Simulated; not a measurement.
# BiPbCl3: what a guessed cell relaxes into, part 2 of 3

Where does this trial cell of BiPbCl3 go when cell and atoms are let free?

DFT PBE, scalar-relativistic, plane waves, PAW. The steps go on from the part before.

## 3. Coarse relaxation

input.yaml reads:

```yaml
crystal:
  lattice:
    - [5.2324164, 0.0, 0.0]
    - [0.0, 5.2324164, 0.0]
    - [0.0, 0.0, 5.2324164]
  atoms:
    - { symbol: Bi, position: [0.5, 0.5, 0.5] }
    - { symbol: Pb, position: [0.0, 0.0, 0.0] }
    - { symbol: Cl, position: [0.5, 0.0, 0.0] }
    - { symbol: Cl, position: [0.0, 0.5, 0.0] }
    - { symbol: Cl, position: [0.0, 0.0, 0.5] }
basis:
  ecutwfc: 420
kpoints:
  mp_grid: { grid: [4, 4, 4] }
hamiltonian:
  xc: pbe
scf:
  occupations: { method: gaussian, width: 0.1 }
  lower_state_search: "off"
output:
  forces: true
  stress: true
  eigenvalues: true
relax:
  adjacent_minimum: "off"
  f_tol: 0.04
  max_steps: 70
  cell: { stress_tol: 0.4 }
```

Launch:

```sh
$ dft run input.yaml --threads 1 --pin off --max-ram 2048MiB --backend cpu --events-out ev --progress --plain --runs-dir out
```

The log of the run:

```text
Warning: RAYON_NUM_THREADS=1 ignored (pool sized by the plan → 1); use --threads N
Engine: dft, aarch64-unknown-linux-gnu
Pseudopotentials: kind: paw
Pseudopotential: Bi, paw, valence charge 15, recommended cutoff 420 eV (normal), Bi.paw
Pseudopotential: Pb, paw, valence charge 14, recommended cutoff 420 eV (normal), Pb.paw
Pseudopotential: Cl, paw, valence charge 7, recommended cutoff 420 eV (normal), Cl.paw
Functional definition: PBE
  parameter kappa = 0.804
  parameter beta = 0.06672455060314922
  exchange = pbe_x(kappa = kappa, mu = beta*pi^2/3)
  correlation = pbe_c(beta = beta)
Crystal: 5 atoms, lattice volume = 143.254 Å³
Basis set: ecut = 420 eV, 2801 PW (Γ), exchange–correlation on 72×72×72 points (8 copies of the dense FFT grid, shifted against one another)
Bands: 30, of which v1, the nominal top of the filled ones, is band 25 counted from 1 (24 counted from 0)
Symmetry: 48 space group operations
Space group: Pm-3m (ITA 221), of the structure as read, at distance tolerance 5.2e-5 Å
k-points: 10 of 64
Non-local potential: Bi, projectors of the file, l = 0: 2, l = 1: 2, l = 2: 2, l = 3: 2
Non-local potential: Pb, projectors of the file, l = 0: 2, l = 1: 2, l = 2: 2, l = 3: 2
Non-local potential: Cl, projectors of the file, l = 0: 2, l = 1: 2, l = 2: 2
PAW form: soft (Blöchl's): semilocal exchange-correlation on the pseudo side does not see the compensation charge
PAW one-centre angular grid: Bi, 590 points (default); XC on 64 Gauss nodes
PAW one-centre angular grid: Pb, 590 points (default); XC on 64 Gauss nodes
PAW one-centre angular grid: Cl, 110 points (default); XC on 64 Gauss nodes
Initial density: superposition of atomic densities (neutral atoms: chi_scale 0, normalization atom), corrected by the library's trained network
Initial wavefunctions: pseudopotential atomic-orbital guess
Functional: x = pbe(κ = 0.804, μ = 0.2195149727645171), c = pbe(β = 0.06672455060314922)
SCF iter   1: F=—  HF=-27542.463965 eV  |F-HF|=—  |Δ(HF+E_count)|=         —  Δρ=4.85e-3  dr2=1.30e-1  ethr=1.77e-3  ⟨swp⟩=7.2  Hψ=1457  notcnv=0
preconditioner: auto → Kerker (q_TF=auto, 2.289 Å⁻¹)  [metal: Δε(μ)=0.032 eV  Ē_g=12.115 eV  σ=0.100 eV  W_gap=0.18  n_scr=26 (ndim 8)  ℏωp=19.6 eV  f_vac=0.004  D(μ)=5.95/eV (n_scr^D=56)]
SCF iter   2: F=—  HF=-27542.438916 eV  |F-HF|=—  |Δ(HF+E_count)|=   2.50e-2  Δρ=2.52e-3  dr2=4.52e-2  ethr=2.60e-4  ⟨swp⟩=1.2  Hψ=383  notcnv=0
SCF iter   3: F=—  HF=-27542.432425 eV  |F-HF|=—  |Δ(HF+E_count)|=   6.49e-3  Δρ=1.66e-3  dr2=5.88e-3  ethr=9.04e-5  ⟨swp⟩=1.7  Hψ=305  notcnv=0
SCF iter   4: F=—  HF=-27542.431894 eV  |F-HF|=—  |Δ(HF+E_count)|=   5.31e-4  Δρ=3.91e-4  dr2=1.14e-3  ethr=1.18e-5  ⟨swp⟩=1.9  Hψ=400  notcnv=0
SCF iter   5: F=—  HF=-27542.431854 eV  |F-HF|=—  |Δ(HF+E_count)|=   3.99e-5  Δρ=1.94e-4  dr2=2.15e-4  ethr=2.28e-6  ⟨swp⟩=1.3  Hψ=299  notcnv=0
SCF iter   6: F=—  HF=-27542.431854 eV  |F-HF|=—  |Δ(HF+E_count)|=   3.30e-7  Δρ=7.93e-5  dr2=4.12e-5  ethr=4.29e-7  ⟨swp⟩=1.5  Hψ=301  notcnv=0
SCF iter   7: F=—  HF=-27542.431823 eV  |F-HF|=—  |Δ(HF+E_count)|=   3.09e-5  Δρ=2.53e-5  dr2=2.04e-6  ethr=8.24e-8  ⟨swp⟩=2.0  Hψ=381  notcnv=0
SCF iter   8: F=—  HF=-27542.431823 eV  |F-HF|=—  |Δ(HF+E_count)|=   3.35e-7  Δρ=1.04e-5  dr2=5.10e-7  ethr=4.07e-9  ⟨swp⟩=1.9  Hψ=342  notcnv=0
SCF iter   9: F=-27542.431823 eV  HF=-27542.431823 eV  |F-HF|=4.18e-10  |Δ(HF+E_count)|=   2.00e-8  Δρ=1.50e-6  dr2=2.44e-9  ethr=2.00e-10  ⟨swp⟩=5.6  Hψ=1373  notcnv=0
SCF 1 converged in 9 iterations: F = -27542.431823 eV  dr2 = 2.44e-9
relax step   1: F+E_penalty+E_count = -27542.43182344 eV  Δ(F+E_penalty+E_count) = +0.000e0 eV  max|allowed force component| = 1.021e-27 eV/Å  Δτ_max = 0.0000 Å  P = +7.822 GPa  Ω = 143.254 Å³  (9 SCF iters, dr2 threshold 1.00e-7 eV, accepted)
Crystal: 5 atoms, lattice volume = 165.243 Å³
Basis set: ecut = 420 eV, 3239 PW (Γ), exchange–correlation on 72×72×72 points (8 copies of the dense FFT grid, shifted against one another)
Initial density: handed on by an earlier stage of this run
Initial wavefunctions: those handed on with the density
iter 1 solved again at ethr=3.82e-4 eV; its pass at ethr=3.10e-3 eV (dr2=1.91e-1 eV) is discarded
SCF iter   1: F=—  HF=-27543.122624 eV  |F-HF|=—  |Δ(HF+E_count)|=         —  Δρ=5.62e-3  dr2=1.88e-1  ethr=3.82e-4  ⟨swp⟩=1.0  Hψ=1950  notcnv=0
preconditioner: auto → LDOS  [metal: Δε(μ)=0.030 eV  Ē_g=11.518 eV  σ=0.100 eV  W_gap=0.17  n_scr=26 (ndim 8)  ℏωp=18.3 eV  f_vac=0.028  D(μ)=7.69/eV (n_scr^D=80)  β→1.0]
SCF iter   2: F=—  HF=-27543.079643 eV  |F-HF|=—  |Δ(HF+E_count)|=   4.30e-2  Δρ=3.14e-3  dr2=5.76e-2  ethr=3.76e-4  ⟨swp⟩=2.3  Hψ=355  notcnv=0
SCF iter   3: F=—  HF=-27543.069693 eV  |F-HF|=—  |Δ(HF+E_count)|=   9.95e-3  Δρ=2.33e-3  dr2=2.23e-2  ethr=1.15e-4  ⟨swp⟩=1.8  Hψ=516  notcnv=0
SCF iter   4: F=—  HF=-27543.064273 eV  |F-HF|=—  |Δ(HF+E_count)|=   5.42e-3  Δρ=6.58e-4  dr2=1.09e-3  ethr=4.45e-5  ⟨swp⟩=2.0  Hψ=535  notcnv=0
SCF iter   5: F=—  HF=-27543.064631 eV  |F-HF|=—  |Δ(HF+E_count)|=   3.58e-4  Δρ=2.04e-4  dr2=6.89e-5  ethr=2.18e-6  ⟨swp⟩=2.0  Hψ=520  notcnv=0  defer=2
SCF iter   6: F=—  HF=-27543.064677 eV  |F-HF|=—  |Δ(HF+E_count)|=   4.63e-5  Δρ=3.48e-5  dr2=2.80e-6  ethr=1.38e-7  ⟨swp⟩=2.1  Hψ=550  notcnv=0  defer=2
SCF iter   7: F=-27543.064681 eV  HF=-27543.064681 eV  |F-HF|=2.08e-7  |Δ(HF+E_count)|=   3.59e-6  Δρ=9.97e-6  dr2=2.11e-7  ethr=1.00e-9  ⟨swp⟩=8.2  Hψ=1497  notcnv=0
SCF 2 converged in 7 iterations: F = -27543.064681 eV  dr2 = 2.11e-7
relax step   2: F+E_penalty+E_count = -27543.06468106 eV  Δ(F+E_penalty+E_count) = -6.329e-1 eV  max|allowed force component| = 8.157e-29 eV/Å  Δτ_max = 0.0000 Å  P = +1.866 GPa  Ω = 165.243 Å³  energy of the carried Pulay correction = -1.896e-3 eV  (7 SCF iters, dr2 threshold 5.00e-7 eV, accepted)
Crystal: 5 atoms, lattice volume = 173.577 Å³
Basis set: ecut = 420 eV, 3407 PW (Γ), exchange–correlation on 72×72×72 points (8 copies of the dense FFT grid, shifted against one another)
iter 1 solved again at ethr=2.85e-5 eV; its pass at ethr=3.10e-3 eV (dr2=1.43e-2 eV) is discarded
SCF iter   1: F=—  HF=-27543.124456 eV  |F-HF|=—  |Δ(HF+E_count)|=         —  Δρ=1.59e-3  dr2=1.29e-2  ethr=2.85e-5  ⟨swp⟩=2.0  Hψ=1679  notcnv=0
preconditioner: auto → LDOS  [metal: Δε(μ)=0.053 eV  Ē_g=11.226 eV  σ=0.100 eV  W_gap=0.28  n_scr=26 (ndim 8)  ℏωp=17.8 eV  f_vac=0.032  D(μ)=8.23/eV (n_scr^D=80)  β→1.0]
SCF iter   2: F=—  HF=-27543.121348 eV  |F-HF|=—  |Δ(HF+E_count)|=   3.11e-3  Δρ=8.42e-4  dr2=3.66e-3  ethr=2.59e-5  ⟨swp⟩=2.7  Hψ=527  notcnv=0
SCF iter   3: F=—  HF=-27543.120815 eV  |F-HF|=—  |Δ(HF+E_count)|=   5.32e-4  Δρ=5.62e-4  dr2=1.61e-3  ethr=7.32e-6  ⟨swp⟩=2.1  Hψ=448  notcnv=0
SCF iter   4: F=—  HF=-27543.120472 eV  |F-HF|=—  |Δ(HF+E_count)|=   3.44e-4  Δρ=1.84e-4  dr2=1.28e-4  ethr=3.21e-6  ⟨swp⟩=2.2  Hψ=496  notcnv=0
SCF iter   5: F=—  HF=-27543.120523 eV  |F-HF|=—  |Δ(HF+E_count)|=   5.13e-5  Δρ=5.84e-5  dr2=6.00e-6  ethr=2.56e-7  ⟨swp⟩=2.1  Hψ=510  notcnv=0
SCF iter   6: F=-27543.120524 eV  HF=-27543.120524 eV  |F-HF|=1.97e-7  |Δ(HF+E_count)|=   6.12e-7  Δρ=1.05e-5  dr2=1.83e-7  ethr=1.00e-9  ⟨swp⟩=4.8  Hψ=1531  notcnv=0
SCF 3 converged in 6 iterations: F = -27543.120524 eV  dr2 = 1.83e-7
relax step   3: F+E_penalty+E_count = -27543.12052386 eV  Δ(F+E_penalty+E_count) = -5.584e-2 eV  max|allowed force component| = 4.751e-29 eV/Å  Δτ_max = 0.0000 Å  P = +0.393 GPa  Ω = 173.577 Å³  energy of the carried Pulay correction = -2.546e-3 eV  (6 SCF iters, dr2 threshold 5.00e-7 eV, accepted)
Basis set: ecut = 420 eV, 3407 PW (Γ), exchange–correlation on 80×80×80 points (8 copies of the dense FFT grid, shifted against one another)
Initial wavefunctions: pseudopotential atomic-orbital guess (no wavefunctions were taken with the density)
iter 1 solved again at ethr=1.31e-7 eV; its pass at ethr=3.10e-3 eV (dr2=6.56e-5 eV) is discarded
SCF iter   1: F=—  HF=-27543.104530 eV  |F-HF|=—  |Δ(HF+E_count)|=         —  Δρ=6.63e-4  dr2=3.25e-5  ethr=1.31e-7  ⟨swp⟩=3.7  Hψ=2360  notcnv=0
preconditioner: auto → LDOS  [metal: Δε(μ)=0.051 eV  Ē_g=11.210 eV  σ=0.100 eV  W_gap=0.27  n_scr=26 (ndim 8)  ℏωp=17.8 eV  f_vac=0.031  D(μ)=8.14/eV (n_scr^D=80)  β→1.0]
SCF iter   2: F=—  HF=-27543.123544 eV  |F-HF|=—  |Δ(HF+E_count)|=   1.90e-2  Δρ=6.44e-5  dr2=1.05e-5  ethr=6.49e-8  ⟨swp⟩=2.1  Hψ=512  notcnv=0
SCF iter   3: F=—  HF=-27543.123531 eV  |F-HF|=—  |Δ(HF+E_count)|=   1.32e-5  Δρ=2.25e-5  dr2=9.13e-7  ethr=2.10e-8  ⟨swp⟩=2.0  Hψ=497  notcnv=0
SCF iter   4: F=—  HF=-27543.123548 eV  |F-HF|=—  |Δ(HF+E_count)|=   1.77e-5  Δρ=9.05e-6  dr2=1.96e-7  ethr=1.83e-9  ⟨swp⟩=2.0  Hψ=498  notcnv=0
SCF iter   5: F=—  HF=-27543.123549 eV  |F-HF|=—  |Δ(HF+E_count)|=   1.49e-7  Δρ=2.49e-6  dr2=1.36e-8  ethr=3.92e-10  ⟨swp⟩=2.0  Hψ=501  notcnv=0
SCF iter   6: F=—  HF=-27543.123549 eV  |F-HF|=—  |Δ(HF+E_count)|=   1.23e-8  Δρ=9.32e-7  dr2=3.52e-9  ethr=6.40e-12  ⟨swp⟩=6.5  Hψ=1326  notcnv=0
SCF iter   7: F=-27543.123549 eV  HF=-27543.123549 eV  |F-HF|=8.08e-10  |Δ(HF+E_count)|=   1.68e-9  Δρ=4.09e-7  dr2=1.08e-9  ethr=6.40e-12  ⟨swp⟩=4.0  Hψ=944  notcnv=0
SCF 4 converged in 7 iterations: F = -27543.123549 eV  dr2 = 1.08e-9
relax step   4: F+E_penalty+E_count = -27543.12354865 eV  Δ(F+E_penalty+E_count) = -3.025e-3 eV  max|allowed force component| = 2.924e-29 eV/Å  Δτ_max = 0.0000 Å  P = +0.408 GPa  Ω = 173.577 Å³  stress off target by 4.08e-1 GPa  SCF on the basis re-selected at this cell (its energy is not comparable with the rows above)  (7 SCF iters)
basis re-selected at this cell: Δ(F+E_penalty+E_count) = -3.025e-3 eV, ΔP = +0.016 GPa vs the last step (what re-selecting the basis moved, of the pressure what is left beyond the Pulay correction that the steps carried, after the strain that the cell walked since its last selection, with what the two solves' SCF thresholds leave and, on support functions, any second-order correction that the steps lacked; it is no measure of the basis error at this ecutwfc). The dense FFT grid was sized anew with the basis: this SCF ran on 40×40×40 points, the steps before it on 36×36×36, so part of this shift can come from that change (see relax.cell in the input reference). This SCF's stress stands 4.08e-1 GPa from its target on what of the cell is left free (relax.cell.stress_tol is 4.00e-1 GPa) and its largest allowed force component is 2.92e-29 eV/Å (relax.f_tol is 4.00e-2 eV/Å): not within both, so this SCF does not close the relaxation
Crystal: 5 atoms, lattice volume = 176.035 Å³
iter 1 solved again at ethr=3.76e-6 eV; its pass at ethr=3.10e-3 eV (dr2=1.88e-3 eV) is discarded
SCF iter   1: F=—  HF=-27543.127581 eV  |F-HF|=—  |Δ(HF+E_count)|=         —  Δρ=5.52e-4  dr2=1.83e-3  ethr=3.76e-6  ⟨swp⟩=1.6  Hψ=1609  notcnv=0
preconditioner: auto → LDOS  [metal: Δε(μ)=0.035 eV  Ē_g=11.161 eV  σ=0.100 eV  W_gap=0.19  n_scr=26 (ndim 8)  ℏωp=17.7 eV  f_vac=0.032  D(μ)=8.37/eV (n_scr^D=80)  β→1.0]
SCF iter   2: F=—  HF=-27543.127195 eV  |F-HF|=—  |Δ(HF+E_count)|=   3.86e-4  Δρ=2.86e-4  dr2=4.97e-4  ethr=3.66e-6  ⟨swp⟩=2.4  Hψ=373  notcnv=0
SCF iter   3: F=—  HF=-27543.127121 eV  |F-HF|=—  |Δ(HF+E_count)|=   7.32e-5  Δρ=2.01e-4  dr2=1.96e-4  ethr=9.95e-7  ⟨swp⟩=2.2  Hψ=416  notcnv=0
SCF iter   4: F=—  HF=-27543.127049 eV  |F-HF|=—  |Δ(HF+E_count)|=   7.24e-5  Δρ=4.88e-5  dr2=6.23e-6  ethr=3.92e-7  ⟨swp⟩=2.1  Hψ=439  notcnv=0
SCF iter   5: F=-27543.127053 eV  HF=-27543.127053 eV  |F-HF|=9.54e-8  |Δ(HF+E_count)|=   3.52e-6  Δρ=1.22e-5  dr2=3.92e-7  ethr=8.33e-10  ⟨swp⟩=5.5  Hψ=1562  notcnv=0
SCF 5 converged in 5 iterations: F = -27543.127053 eV  dr2 = 3.92e-7
relax step   5: F+E_penalty+E_count = -27543.12705265 eV  Δ(F+E_penalty+E_count) = -3.504e-3 eV  max|allowed force component| = 3.414e-29 eV/Å  Δτ_max = 0.0000 Å  P = +0.077 GPa  Ω = 176.035 Å³  energy of the carried Pulay correction = -1.794e-4 eV  (5 SCF iters, dr2 threshold 4.17e-7 eV, accepted)
iter 1 solved again at ethr=8.59e-8 eV; its pass at ethr=3.10e-3 eV (dr2=4.30e-5 eV) is discarded
SCF iter   1: F=—  HF=-27543.127165 eV  |F-HF|=—  |Δ(HF+E_count)|=         —  Δρ=4.05e-5  dr2=5.52e-7  ethr=8.59e-8  ⟨swp⟩=3.5  Hψ=2359  notcnv=0
preconditioner: auto → LDOS  [metal: Δε(μ)=0.044 eV  Ē_g=11.151 eV  σ=0.100 eV  W_gap=0.23  n_scr=26 (ndim 8)  ℏωp=17.7 eV  f_vac=0.032  D(μ)=8.36/eV (n_scr^D=80)  β→1.0]
SCF iter   2: F=—  HF=-27543.127215 eV  |F-HF|=—  |Δ(HF+E_count)|=   4.97e-5  Δρ=1.07e-5  dr2=1.97e-7  ethr=1.10e-9  ⟨swp⟩=2.0  Hψ=556  notcnv=0
SCF iter   3: F=—  HF=-27543.127215 eV  |F-HF|=—  |Δ(HF+E_count)|=   7.90e-8  Δρ=4.06e-6  dr2=6.46e-8  ethr=3.93e-10  ⟨swp⟩=2.0  Hψ=539  notcnv=0
SCF iter   4: F=—  HF=-27543.127215 eV  |F-HF|=—  |Δ(HF+E_count)|=   7.03e-8  Δρ=2.43e-6  dr2=2.15e-8  ethr=1.29e-10  ⟨swp⟩=2.1  Hψ=415  notcnv=0
SCF iter   5: F=—  HF=-27543.127215 eV  |F-HF|=—  |Δ(HF+E_count)|=   1.53e-7  Δρ=1.05e-6  dr2=3.31e-9  ethr=4.31e-11  ⟨swp⟩=2.0  Hψ=530  notcnv=0
SCF iter   6: F=-27543.127215 eV  HF=-27543.127215 eV  |F-HF|=6.55e-10  |Δ(HF+E_count)|=   1.10e-9  Δρ=2.61e-7  dr2=3.14e-10  ethr=6.40e-12  ⟨swp⟩=5.8  Hψ=1147  notcnv=0
SCF 6 converged in 6 iterations: F = -27543.127215 eV  dr2 = 3.14e-10
relax step   6: F+E_penalty+E_count = -27543.12721517 eV  Δ(F+E_penalty+E_count) = -1.625e-4 eV  max|allowed force component| = 2.676e-29 eV/Å  Δτ_max = 0.0000 Å  P = +0.077 GPa  Ω = 176.035 Å³  stress off target by 7.70e-2 GPa  SCF on the basis re-selected at this cell (its energy is not comparable with the rows above)  (6 SCF iters)
basis re-selected at this cell: Δ(F+E_penalty+E_count) = -1.625e-4 eV, ΔP = -0.000 GPa vs the last step (what re-selecting the basis moved, of the pressure what is left beyond the Pulay correction that the steps carried, after the strain that the cell walked since its last selection, with what the two solves' SCF thresholds leave and, on support functions, any second-order correction that the steps lacked; it is no measure of the basis error at this ecutwfc). This SCF's stress stands 7.70e-2 GPa from its target on what of the cell is left free (relax.cell.stress_tol is 4.00e-1 GPa) and its largest allowed force component is 2.68e-29 eV/Å (relax.f_tol is 4.00e-2 eV/Å): within both
SCF converged after 6 iterations
Free energy (F): -27543.127215 eV
Harris-Foulkes:  -27543.127215 eV  (|F-HF|=6.55e-10)
Internal energy: -27543.085422 eV  (E = F + TS)
E sigma→0 (E₀):  -27543.106318 eV
Entropy (-TS):   -0.041794 eV (-8.359 meV/atom)
Fermi energy:    4.139842 eV
--- Per-component energies (eV) ---
  E_band       = -373.864660
  E_kinetic    = 1066.756362
  E_local      = -4018.090915  (includes V_loc(G=0)·N_el)
  E_nonlocal   = 995.992237
  E_hartree    = 1412.333432
  E_xc         = -690.527249
  E_vxc        = -638.115594  (∫ρ·V_xc dr)
  E_paw        = -23042.582848  (= ΣΔE_a)
  E_vpaw       = -605.073364  (= ΣTr[D̂ρ^β])
  E_aug_tail   = -0.000116  (compensation charges beyond the density's cutoff)
  E_ewald      = -3266.966324
  E_smearing   = -0.041794  (= −TS)
  E_closure    = -0.000000  (closes the sum)
  Σ components = -27543.127215   (vs F -27543.127215, Δ=0.00e0)
--- Forces (eV/Å), atoms counted from 1 ---
  atom   1  Bi    -0.00000000     0.00000000     0.00000000
  atom   2  Pb    -0.00000000    -0.00000000    -0.00000000
  atom   3  Cl    -0.00000000     0.00000000    -0.00000000
  atom   4  Cl     0.00000000    -0.00000000     0.00000000
  atom   5  Cl     0.00000000    -0.00000000     0.00000000
  max |Σ_I F_I| component: 3.45e-29 eV/Å
--- Stress (GPa, compression-positive) ---
        0.076971       0.000000       0.000000
        0.000000       0.076971      -0.000000
        0.000000      -0.000000       0.076971
  P = ⅓ Tr σ = 0.0770 GPa (0.770 kbar)
--- Band table (eV; the first three rows and the last of 10) ---
  k-point 0: bands = ["-19.3936", "-19.3936", "-19.3924", "-19.3924", "-19.3924", "-12.6728", "-12.6728", "-12.4193", "-12.4193", "-12.4193", "-11.0772", "-10.1898", "-10.1898", "-6.4254", "-2.4343", "-0.5962", "-0.5962", "-0.5962", "1.3726", "1.3726", "1.3726", "1.5169", "1.5169", "1.5169", "4.5780", "4.5780", "4.5780", "8.9828", "9.4516", "9.4516"]
  k-point 1: bands = ["-19.3936", "-19.3934", "-19.3925", "-19.3925", "-19.3924", "-12.6727", "-12.6201", "-12.4201", "-12.4201", "-12.4193", "-10.9939", "-10.3570", "-10.1890", "-6.4383", "-3.0441", "-0.5206", "-0.5206", "0.4591", "1.3224", "1.3224", "1.4697", "1.5024", "1.5024", "1.6823", "4.0605", "4.4400", "4.4400", "8.7288", "9.7514", "9.8257"]
  k-point 2: bands = ["-19.3936", "-19.3933", "-19.3925", "-19.3925", "-19.3924", "-12.6726", "-12.5651", "-12.4208", "-12.4208", "-12.4193", "-10.7884", "-10.6492", "-10.1882", "-6.4506", "-3.4055", "-0.4361", "-0.4361", "1.1004", "1.2288", "1.2288", "1.4239", "1.5232", "1.5232", "2.4273", "3.6333", "4.3104", "4.3104", "7.2302", "9.6363", "9.6363"]
  k-point 9: bands = ["-19.3931", "-19.3931", "-19.3926", "-19.3926", "-19.3926", "-12.4909", "-12.4909", "-12.4223", "-12.4223", "-12.4223", "-10.6371", "-10.6371", "-10.6371", "-6.4214", "-4.8556", "0.4625", "0.4625", "0.4625", "1.3718", "1.3718", "1.9322", "1.9322", "1.9322", "4.1404", "4.5838", "4.5838", "4.5838", "6.1913", "6.1913", "6.1913"]
--- Relaxed structure (4 steps of the walk, 4 accepted, 2 SCFs on fresh bases) ---
  F+E_penalty+E_count = -27543.12721517 eV   max|allowed force component| = 2.676e-29 eV/Å   (the final SCF, on the basis selected at the relaxed cell)
  cell:  # Å, volume = 176.0351 Å³
    - [5.604451284937274, 2.567906592516314e-34, -1.6691392851356043e-33]
    - [7.703719777548943e-34, 5.604451284937274, -5.135813185032629e-34]
    - [-3.2098832406453926e-33, -5.135813185032629e-34, 5.604451284937274]
  atoms:
    - { symbol: Bi, position: [0.5, 0.5, 0.5] }
    - { symbol: Pb, position: [5.08436452008498e-33, -1.9630751042619723e-35, 9.815375521452205e-36] }
    - { symbol: Cl, position: [0.5, 2.7483051459916182e-34, -3.9261502085673514e-35] }
    - { symbol: Cl, position: [-2.4734746313920694e-33, 0.5, -3.926150208565539e-35] }
    - { symbol: Cl, position: [-1.6686138386329833e-34, -2.1593826147068893e-34, 0.5] }
```

Run time: 23 s. Hardware: 1 thread of Arm Neoverse V1, shared host; peak memory 0.42 GiB.

The steps of the relaxation:

```
step  E - E(step 1) (eV/cell)  largest force component (eV/Å)  pressure (GPa)  volume (Å³)
   1                   0.0000                          0.0000            7.82       143.25
   2                  -0.6329                          0.0000            1.87       165.24
   3                  -0.6887                          0.0000            0.39       173.58
   4                  -0.6917                          0.0000            0.41       173.58
   5                  -0.6952                          0.0000            0.08       176.04
   6                  -0.6954                          0.0000            0.08       176.04
```

Step 1 is the start. Steps 4, 6 each repeat the geometry before them on a plane-wave basis chosen anew, so the energy can jump there without any move.

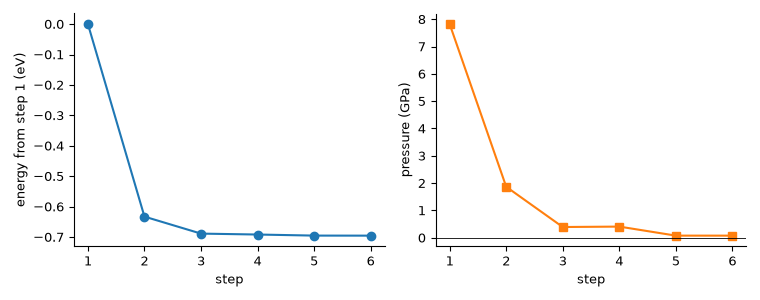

Energy and pressure along the relaxation.

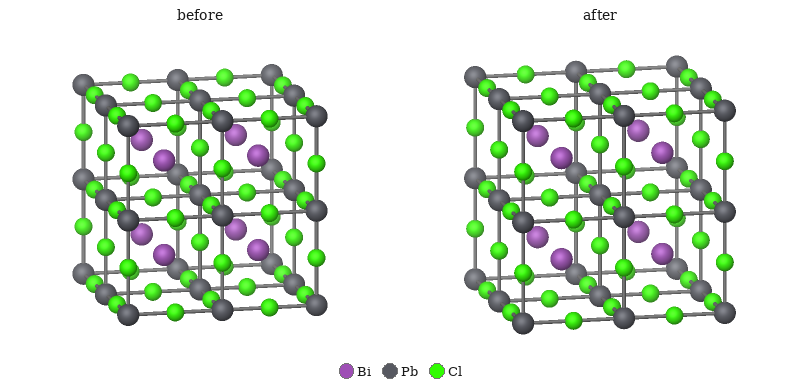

The structure before (left) and after (right) the relaxation, drawn at the same scale.

|  | before | after | change |
| --- | --- | --- | --- |
| a (Å) | 5.232 | 5.604 | +7.1 % |
| b (Å) | 5.232 | 5.604 | +7.1 % |
| c (Å) | 5.232 | 5.604 | +7.1 % |
| volume (Å³/atom) | 28.65 | 35.21 | +22.9 % |
| shortest distance (Å) | 2.616 | 2.802 | +7.1 % |
| space group (0.01 Å) | Pm-3m | Pm-3m | same |

Forces and stress were held to the start's 48 operations: a distortion of lower symmetry was not tested.

(Part 2 of 3 ends here.)
